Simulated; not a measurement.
# Structural relaxation of generalised stacking fault on (110) of a KCl-RbCl solid solution (80 atoms)

Aim: bring generalised stacking fault on (110) of a KCl-RbCl solid solution (80 atoms) to a nearby minimum of the energy and see what moves.

Calculated with an electronic-structure code; Kohn-Sham DFT, PBE, PAW (set soft_2), plane waves.

### Step 1. Set-up

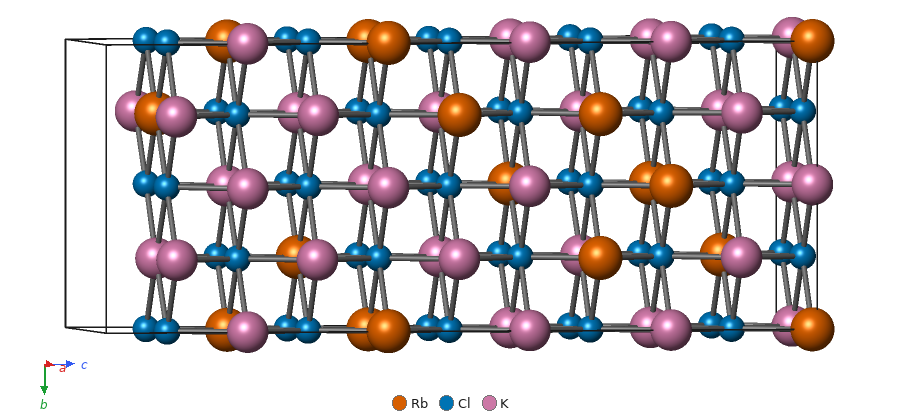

The cell as given, from the side, with the c axis across the page (rubidium orange, chlorine blue, potassium pink). Some periodic images of atoms are drawn too.

The cell holds 80 atoms: 13 Rb, 40 Cl and 27 K. Its edges and angles: a = 7.339 Å, b = 10.379 Å, c = 26.050 Å, α = 90.0°, β = 89.3°, γ = 90.0°. It derives from KCl and RbCl. CsCl-type KCl lattice (a = 3.6697 Å, the value set for the mixture), cell with z along [110], 2 x 2 x 5 periods; the third cell vector is tilted by 0.083 of [001] and lengthened by 0.1 Å, so the cell holds one fault; displaced by a Gaussian of 0.01 Å; 13 of 40 K sites given to Rb at random (lattice constant by Vegard's rule between KCl and RbCl).

What the set-up can't give: Atoms were free to move along the slip, so the relaxation can undo part or all of it. The host structure and its lattice constant were typed by rule, without a check against the phase diagram.

### Step 2. Single point at the start

A single point comes first, to see the forces before anything moves.

input.yaml reads:

```yaml
crystal:
  lattice:
    - [7.3394, 0.0, 0.0]
    - [0.0, 10.37948, 0.0]
    - [0.30583, 0.0, 26.0487]
  atoms:
    - { symbol: Rb, position: [0.95766, 0.00092, 0.99566] }
    - { symbol: Cl, position: [0.24524, 0.00062, 0.09925] }
    - { symbol: K, position: [0.4591, 0.99894, 0.99608] }
    - { symbol: Cl, position: [0.74728, 0.9991, 0.09992] }
    - { symbol: K, position: [0.95613, 0.49869, 0.99572] }
    - { symbol: Cl, position: [0.24734, 0.49817, 0.09923] }
    - { symbol: K, position: [0.45592, 0.49943, 0.99551] }
    - { symbol: Cl, position: [0.74883, 0.49891, 0.09929] }
    - { symbol: K, position: [0.99727, 0.25071, 0.09866] }
    - { symbol: Cl, position: [0.24294, 0.24935, 0.19882] }
    - { symbol: Rb, position: [0.49586, 0.24975, 0.0991] }
    - { symbol: Cl, position: [0.74324, 0.24953, 0.19853] }
    - { symbol: K, position: [0.99373, 0.99888, 0.19899] }
    - { symbol: Cl, position: [0.23821, 0.00132, 0.29812] }
    - { symbol: Rb, position: [0.49155, 0.00078, 0.19902] }
    - { symbol: Cl, position: [0.73799, 0.99887, 0.29884] }
    - { symbol: K, position: [0.99454, 0.74814, 0.09963] }
    - { symbol: Cl, position: [0.24069, 0.75033, 0.19914] }
    - { symbol: K, position: [0.49726, 0.75142, 0.09866] }
    - { symbol: Cl, position: [0.74288, 0.74958, 0.1989] }
    - { symbol: K, position: [0.99152, 0.50196, 0.19937] }
    - { symbol: Cl, position: [0.23733, 0.49997, 0.29846] }
    - { symbol: K, position: [0.49166, 0.50155, 0.19845] }
    - { symbol: Cl, position: [0.73839, 0.49973, 0.29901] }
    - { symbol: K, position: [0.98596, 0.24855, 0.29879] }
    - { symbol: Cl, position: [0.23285, 0.25023, 0.39814] }
    - { symbol: K, position: [0.48884, 0.24952, 0.29866] }
    - { symbol: Cl, position: [0.73098, 0.25172, 0.39778] }
    - { symbol: Rb, position: [0.98073, 0.99859, 0.39799] }
    - { symbol: Cl, position: [0.22904, 0.00269, 0.49788] }
    - { symbol: Rb, position: [0.48035, 0.00218, 0.39826] }
    - { symbol: Cl, position: [0.72964, 0.99894, 0.49801] }
    - { symbol: K, position: [0.98741, 0.74991, 0.29759] }
    - { symbol: Cl, position: [0.23163, 0.75149, 0.3978] }
    - { symbol: Rb, position: [0.48758, 0.75012, 0.2985] }
    - { symbol: Cl, position: [0.73373, 0.7496, 0.39834] }
    - { symbol: K, position: [0.98395, 0.50076, 0.39757] }
    - { symbol: Cl, position: [0.22662, 0.49905, 0.49769] }
    - { symbol: K, position: [0.48422, 0.49924, 0.39807] }
    - { symbol: Cl, position: [0.72841, 0.50026, 0.49752] }
    - { symbol: Rb, position: [0.9796, 0.24981, 0.49807] }
    - { symbol: Cl, position: [0.22381, 0.24918, 0.5978] }
    - { symbol: K, position: [0.47996, 0.25017, 0.49754] }
    - { symbol: Cl, position: [0.72619, 0.24835, 0.59776] }
    - { symbol: K, position: [0.97587, 0.99892, 0.59714] }
    - { symbol: Cl, position: [0.22262, 0.99979, 0.6969] }
    - { symbol: K, position: [0.47858, 0.99889, 0.59774] }
    - { symbol: Cl, position: [0.71923, 0.00089, 0.6967] }
    - { symbol: K, position: [0.98101, 0.75044, 0.49765] }
    - { symbol: Cl, position: [0.22469, 0.74896, 0.59783] }
    - { symbol: K, position: [0.48192, 0.75048, 0.49779] }
    - { symbol: Cl, position: [0.72448, 0.74877, 0.59786] }
    - { symbol: K, position: [0.97481, 0.49884, 0.59711] }
    - { symbol: Cl, position: [0.2206, 0.4991, 0.69631] }
    - { symbol: Rb, position: [0.47522, 0.49942, 0.59705] }
    - { symbol: Cl, position: [0.72013, 0.50057, 0.69699] }
    - { symbol: Rb, position: [0.97159, 0.25001, 0.69702] }
    - { symbol: Cl, position: [0.21494, 0.24898, 0.79682] }
    - { symbol: K, position: [0.47079, 0.24964, 0.69698] }
    - { symbol: Cl, position: [0.71813, 0.25107, 0.79683] }
    - { symbol: K, position: [0.96796, 0.00029, 0.79629] }
    - { symbol: Cl, position: [0.21193, 0.9996, 0.89657] }
    - { symbol: K, position: [0.46803, 0.00109, 0.79594] }
    - { symbol: Cl, position: [0.71342, 0.00119, 0.896] }
    - { symbol: Rb, position: [0.96901, 0.74889, 0.69675] }
    - { symbol: Cl, position: [0.21363, 0.74988, 0.79577] }
    - { symbol: K, position: [0.47315, 0.74961, 0.69764] }
    - { symbol: Cl, position: [0.71721, 0.74917, 0.79655] }
    - { symbol: Rb, position: [0.96586, 0.50013, 0.79658] }
    - { symbol: Cl, position: [0.21436, 0.50137, 0.89549] }
    - { symbol: Rb, position: [0.46835, 0.50019, 0.79643] }
    - { symbol: Cl, position: [0.71474, 0.49923, 0.89666] }
    - { symbol: K, position: [0.96096, 0.24854, 0.89646] }
    - { symbol: Cl, position: [0.20945, 0.24951, 0.99587] }
    - { symbol: K, position: [0.4637, 0.24925, 0.89615] }
    - { symbol: Cl, position: [0.70766, 0.2492, 0.99604] }
    - { symbol: K, position: [0.96359, 0.74971, 0.89558] }
    - { symbol: Cl, position: [0.20751, 0.74949, 0.99572] }
    - { symbol: Rb, position: [0.46426, 0.75033, 0.89632] }
    - { symbol: Cl, position: [0.7108, 0.75161, 0.99571] }
kpoints:
  mp_grid: { grid: [2, 1, 1] }
hamiltonian:
  xc: pbe
scf:
  occupations: { method: fermi_dirac, width: 0.025 }
output:
  forces: true
  stress: true
  populations: true
  dos:
    method: { smearing: { sigma: 0.08 } }
    de: 0.1
    projected: { site_lists: { Cl: [Cl], K: [K], Rb: [Rb] } }
  eigenvalues: true
```

The run is started by

```sh
$ dft run input.yaml --threads 8 --pin off --max-ram 15872MiB --backend cpu --events-out ev --progress --plain --runs-dir out
```

Numbers of over 12 decimals in the logs are rounded to 6 here.

What it wrote:

```text
Engine: dft, aarch64-unknown-linux-gnu
Pseudopotentials: kind: paw
Pseudopotential: Rb, paw, valence charge 9, recommended cutoff 420 eV (normal), Rb.paw
Pseudopotential: Cl, paw, valence charge 7, recommended cutoff 420 eV (normal), Cl.paw
Pseudopotential: K, paw, valence charge 9, recommended cutoff 420 eV (normal), K.paw
[... 5 lines on functional and potentials left out ...]
Crystal: 80 atoms, lattice volume = 1984.368 Å³
Basis set: ecut = 420 eV, 38805 PW (Γ), exchange–correlation on 100×144×360 points (8 copies of the dense FFT grid, shifted against one another)
Bands: 400, of which v1, the nominal top of the filled ones, is band 320 counted from 1 (319 counted from 0)
Symmetry: 1 space group operations
Space group: P1 (ITA 1), of the structure as read, at distance tolerance 1.3e-4 Å
k-points: 2
[... 7 lines on functional and potentials left out ...]
Initial density: superposition of atomic densities (neutral atoms: chi_scale 0, normalization atom), corrected by the library's trained network
Initial wavefunctions: pseudopotential atomic-orbital guess
Functional: x = pbe(κ = 0.804, μ = 0.219515), c = pbe(β = 0.066725)
SCF iter   1: F=—  HF=-127321.713417 eV  |F-HF|=—  |Δ(HF+E_count)|=         —  Δρ=4.18e-4  dr2=5.65e-3  ethr=1.77e-3  ⟨swp⟩=12.0  Hψ=4708  notcnv=0  defer=29
preconditioner: auto → Resta (q_TF=auto, 2.259 Å⁻¹)  ε∞=2.9  [insulator: Δε(μ)=5.559 eV  Ē_g=14.336 eV  σ=0.025 eV  W_gap=1.00  n_scr=404 (ndim 8)  ℏωp=19.7 eV  f_vac=0.000  D(μ)=0.00/eV (n_scr^D=0)  ε∞_Penn≈2.9]
SCF iter   2: F=—  HF=-127321.690626 eV  |F-HF|=—  |Δ(HF+E_count)|=   2.28e-2  Δρ=1.91e-4  dr2=1.18e-3  ethr=8.83e-7  ⟨swp⟩=3.5  Hψ=1669  notcnv=0  defer=68
SCF iter   3: F=—  HF=-127321.690307 eV  |F-HF|=—  |Δ(HF+E_count)|=   3.19e-4  Δρ=7.39e-5  dr2=1.11e-4  ethr=1.84e-7  ⟨swp⟩=2.0  Hψ=1269  notcnv=0  defer=68
SCF iter   4: F=—  HF=-127321.690277 eV  |F-HF|=—  |Δ(HF+E_count)|=   3.04e-5  Δρ=2.80e-5  dr2=1.94e-5  ethr=1.74e-8  ⟨swp⟩=3.0  Hψ=1323  notcnv=0  defer=68
SCF iter   5: F=—  HF=-127321.689014 eV  |F-HF|=—  |Δ(HF+E_count)|=   1.26e-3  Δρ=4.50e-6  dr2=3.68e-7  ethr=3.03e-9  ⟨swp⟩=2.0  Hψ=1236  notcnv=0  defer=68
SCF iter   6: F=-127321.689014 eV  HF=-127321.689014 eV  |F-HF|=2.02e-9  |Δ(HF+E_count)|=   2.79e-7  Δρ=9.82e-7  dr2=2.41e-8  ethr=1.56e-11  ⟨swp⟩=14.0  Hψ=4344  notcnv=0
SCF 1 converged in 6 iterations: F = -127321.689014 eV  dr2 = 2.41e-8
  greatest PAW one-centre occupation: 0.987 electrons in one spin orbital (limit 2), on the K atom at site 36 (counted from 0), in its partial waves of l = 0
SCF converged after 6 iterations
Free energy (F): -127321.689014 eV
Harris-Foulkes:  -127321.689014 eV  (|F-HF|=2.02e-9)
Internal energy: -127321.689014 eV  (E = F + TS)
E sigma→0 (E₀):  -127321.689014 eV
Fermi energy:    6.467942 eV
--- Per-component energies (eV) ---
  E_band       = -3492.046540
  E_kinetic    = 15934.165626
  E_local      = -27105.029529  (includes V_loc(G=0)·N_el)
  E_nonlocal   = 3738.458977
  E_hartree    = 8146.715526
  E_xc         = -9708.125912
  E_vxc        = -11214.355148  (∫ρ·V_xc dr)
  E_paw        = -81519.956406  (= ΣΔE_a)
  E_vpaw       = -1138.719563  (= ΣTr[D̂ρ^β])
  E_aug_tail   = 0.003471  (compensation charges beyond the density's cutoff)
  E_ewald      = -36807.920767
  E_smearing   = -0.000000  (= −TS)
  E_closure    = 0.000000  (closes the sum)
  Σ components = -127321.689014   (vs F -127321.689014, Δ=0.00e0)
--- Forces (eV/Å), atoms counted from 1 ---
  atom   1  Rb     0.13416971    -0.03149034     0.10793151
  atom   2  Cl    -0.17328748    -0.17135720    -0.14895957
  atom   3  K      0.02017871     0.01649589     0.03234875
  atom   4  Cl     0.01644953    -0.11046007    -0.04661690
  atom   5  K      0.08314036     0.02633517     0.02199881
  atom   6  Cl    -0.13819002     0.20473148    -0.05118277
  atom   7  K      0.06552625     0.01635348     0.04036453
  atom   8  Cl    -0.00674017     0.15567920    -0.06531373
  atom   9  K     -0.05702074    -0.01742809     0.02557405
  atom  10  Cl    -0.20650768     0.17194320     0.13756981
  atom  11  Rb    -0.07832909    -0.00331539    -0.05047143
  atom  12  Cl     0.17012364     0.14945969     0.14659400
  atom  13  K     -0.02690156     0.04599566    -0.01849570
  atom  14  Cl    -0.19998353     0.09160904    -0.08333922
[...]
atom  79  Rb    -0.02652702     0.02132843    -0.01184714
  atom  80  Cl    -0.00095094    -0.17758334     0.18844421
  max |Σ_I F_I| component: 4.77e-5 eV/Å
--- Stress (GPa, compression-positive) ---
        4.982139       0.008032      -0.125529
        0.008032       4.855759      -0.000488
       -0.125529      -0.000488       4.816253
  P = ⅓ Tr σ = 4.8847 GPa (48.847 kbar)
--- Band table (eV) ---
  k-point 0: bands = ["-24.2038", "-24.1907", "-24.1734", "-24.1701", [... 384 levels ...], "12.0868", "12.1067", "12.1395", "12.1515", "12.2070", "12.2278", "12.2626", "12.2696", "12.2781", "12.2836", "12.2992", "12.3270"]
  k-point 1: bands = ["-24.2022", "-24.1884", "-24.1695", "-24.1631", [... 384 levels ...], "12.0937", "12.1499", "12.1571", "12.1759", "12.2287", "12.2345", "12.2570", "12.2629", "12.2742", "12.2857", "12.2873", "12.3086"]
--- Löwdin populations: 80 sites ---
  site symbol       q [e]
     0     Rb      8.1967
     1     Cl      7.6992
     2      K      8.2529
[...]
79     Cl      7.6989
  spilling = 0.004340 (of n_electrons = 640.000000)
```

Elapsed: 34 s, on 8 threads of Arm Neoverse V2, shared host; peak memory 6.8 GiB.

The column dr2 measures how far the density is from self-consistency, as an energy; F and HF (Harris–Foulkes) agree once it is small.

The run gave:

- free energy: -127321.6890 eV
- free energy per atom: -1591.5211 eV/atom
- SCF cycles: 6
- pressure: 4.885 GPa
- r.m.s. force component: 0.1006 eV/Å
- longest force: 0.3571 eV/Å
- Fermi energy: 6.468 eV
- gap (highest filled to lowest empty level): 5.574 eV
- spilling of the projection: 0.00434

The r.m.s. force component of 0.10 eV/Å and the pressure of 4.9 GPa set the starting point.

Length of the force by element:

```csv
element,coordination,atoms,mean length of the force (eV/Å),spread,least,most
Cl,all,40,0.230,0.0647,0.121,0.357
K,all,27,0.0514,0.0225,0.0072,0.09
Rb,all,13,0.0638,0.0377,0.0237,0.175
```

### Step 3. Relaxation

With the cell held, the atoms are moved downhill towards a nearby minimum.

input.yaml, the sections that differ from step 2:

```yaml
output:
  forces: true
relax:
  f_tol: 0.03
  max_steps: 98
# crystal, kpoints, hamiltonian, scf: as in step 2
```

What it wrote:

```text
[...]
Crystal: 80 atoms, lattice volume = 1984.368 Å³
Basis set: ecut = 420 eV, 38805 PW (Γ), exchange–correlation on 100×144×360 points (8 copies of the dense FFT grid, shifted against one another)
Bands: 400, of which v1, the nominal top of the filled ones, is band 320 counted from 1 (319 counted from 0)
Symmetry: 1 space group operations
[...]
k-points: 2
[...]
SCF iter   1: F=—  HF=-127321.713416 eV  |F-HF|=—  |Δ(HF+E_count)|=         —  Δρ=4.18e-4  dr2=5.65e-3  ethr=1.77e-3  ⟨swp⟩=12.0  Hψ=4708  notcnv=0  defer=29
[...]
SCF iter   6: F=-127321.689014 eV  HF=-127321.689014 eV  |F-HF|=2.58e-9  |Δ(HF+E_count)|=   2.07e-7  Δρ=9.75e-7  dr2=2.38e-8  ethr=5.64e-11  ⟨swp⟩=1.0  Hψ=2015  notcnv=0
SCF 1 converged in 6 iterations: F = -127321.689014 eV  dr2 = 2.38e-8
[...]
relax step   1: F+E_penalty+E_count = -127321.68901443 eV  Δ(F+E_penalty+E_count) = +0.000e0 eV  max|allowed force component| = 3.003e-1 eV/Å  Δτ_max = 0.0000 Å  (6 SCF iters, dr2 threshold 2.25e-5 eV, accepted)
[...]
relax step   2: F+E_penalty+E_count = -127322.01282901 eV  Δ(F+E_penalty+E_count) = -3.238e-1 eV  max|allowed force component| = 1.169e-1 eV/Å  Δτ_max = 0.1471 Å  (5 SCF iters, dr2 threshold 5.64e-6 eV, accepted)
[...]
relax step   3: F+E_penalty+E_count = -127322.09003169 eV  Δ(F+E_penalty+E_count) = -7.720e-2 eV  max|allowed force component| = 1.196e-2 eV/Å  Δτ_max = 0.0914 Å  (6 SCF iters, accepted)
SCF converged after 6 iterations
Free energy (F): -127322.090032 eV
[...]
Internal energy: -127322.090032 eV  (E = F + TS)
E sigma→0 (E₀):  -127322.090032 eV
Fermi energy:    6.482315 eV
[...]
--- Forces (eV/Å), atoms counted from 1 ---
  atom   1  Rb     0.00707350     0.00018144    -0.00391472
  atom   2  Cl    -0.00640878     0.00192938     0.00025118
  atom   3  K      0.00887718    -0.00217241    -0.00279497
  atom   4  Cl    -0.00790325    -0.00129137    -0.00433701
  atom   5  K      0.00801100     0.00078423    -0.00344160
  atom   6  Cl    -0.00810373    -0.00244251     0.00246115
  atom   7  K      0.00946396    -0.00116732    -0.00555330
  atom   8  Cl    -0.00836559     0.00005019     0.00410164
  atom   9  K     -0.00689752    -0.00057986    -0.00003169
  atom  10  Cl    -0.00297285     0.00374234    -0.00438851
  atom  11  Rb    -0.00778555    -0.00367391     0.00142214
  atom  12  Cl    -0.00332025     0.00164729    -0.00493382
  atom  13  K     -0.00374148    -0.00002007     0.00553453
  atom  14  Cl    -0.00260395    -0.00032611    -0.00733263
[...]
atom  79  Rb     0.00452103    -0.00020784    -0.01027628
  atom  80  Cl     0.00833292    -0.00047955     0.00320431
  max |Σ_I F_I| component: 2.34e-5 eV/Å
--- Relaxed structure (3 steps of the walk, 3 accepted, 0 SCFs on fresh bases) ---
  F+E_penalty+E_count = -127322.09003169 eV   max|allowed force component| = 1.196e-2 eV/Å
  atoms:
    - { symbol: Rb, position: [0.975670, -0.000167378, 0.997451] }
    - { symbol: Cl, position: [0.227374, -0.0029686, 0.097534] }
    - { symbol: K, position: [0.475326, 0.999904, 0.997948] }
    - { symbol: Cl, position: [0.732413, 0.997327, 0.097811] }
[...]
- { symbol: Cl, position: [0.724112, 0.747063, 0.999208] }
```

Elapsed: 44 s, on 8 threads; peak memory 6.9 GiB.

Relaxation path:

```csv
step,energy less that of the first step (eV),largest force component (eV/Å)
1,0.0000,0.3003
2,-0.3238,0.1169
3,-0.4010,0.0120
```

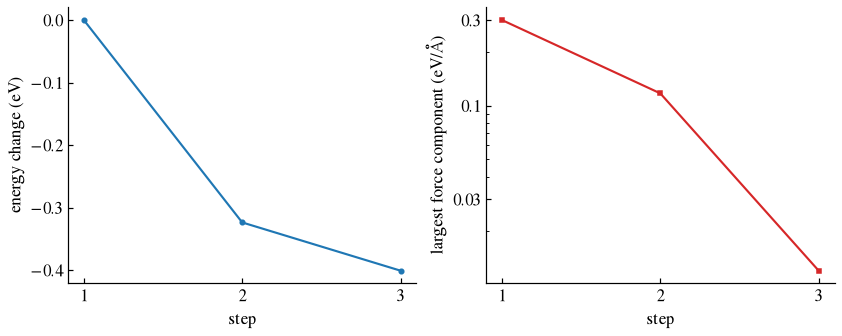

Energy and largest force along the relaxation.

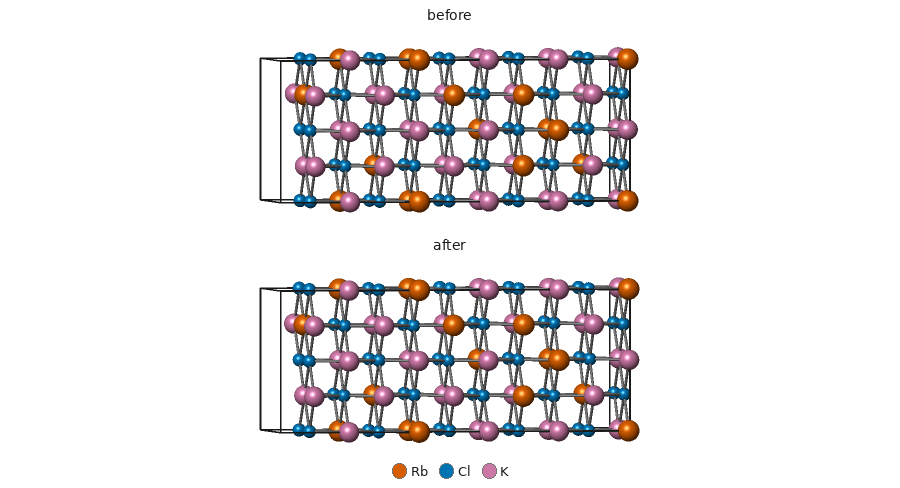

The structure before and after the relaxation, drawn at the same scale.

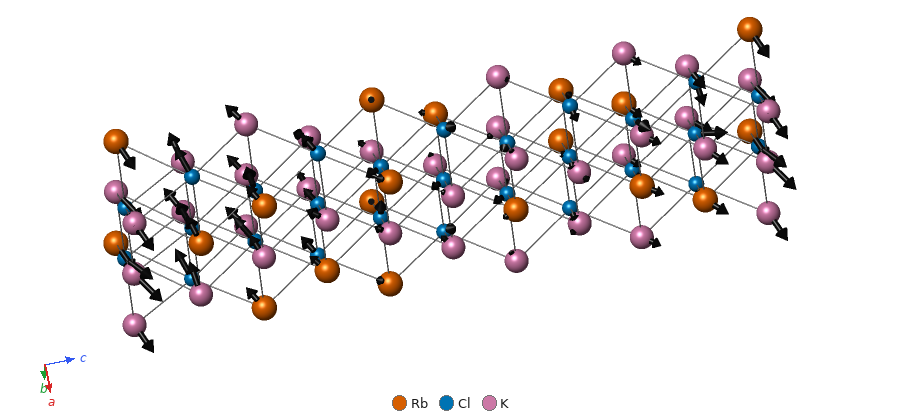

Displacements in the relaxation, exaggerated; the longest in the cell stands for 0.16 Å. Drawn is a slice 4 Å thick, seen at a slant to the bc plane.

The atoms that moved most (Å):

```csv
atom,dx,dy,dz,length
Cl78,0.130,-0.029,0.095,0.163
K7,0.138,0.003,0.085,0.162
K5,0.136,0.009,0.081,0.158
Cl6,-0.148,0.042,-0.034,0.158
Cl2,-0.132,-0.037,-0.045,0.144
Cl70,0.040,-0.045,0.129,0.143
Cl80,0.099,-0.047,0.091,0.142
Rb1,0.133,-0.011,0.047,0.141
```

The relaxation changed the energy by -5.01 meV/atom, and atoms moved by 0.092 Å r.m.s., 0.16 Å at most.

[end of part 1 of 2]

[Logs are printed without paths, hosts, clocks, repeated set-up lines and the standing remarks that a program may print on its own settings, such as how far it seeks lower states.]

[Hosts, paths, dates, database ids (printed as entryN), source tags and the programs' standing remarks are cut or masked in the printed files.]
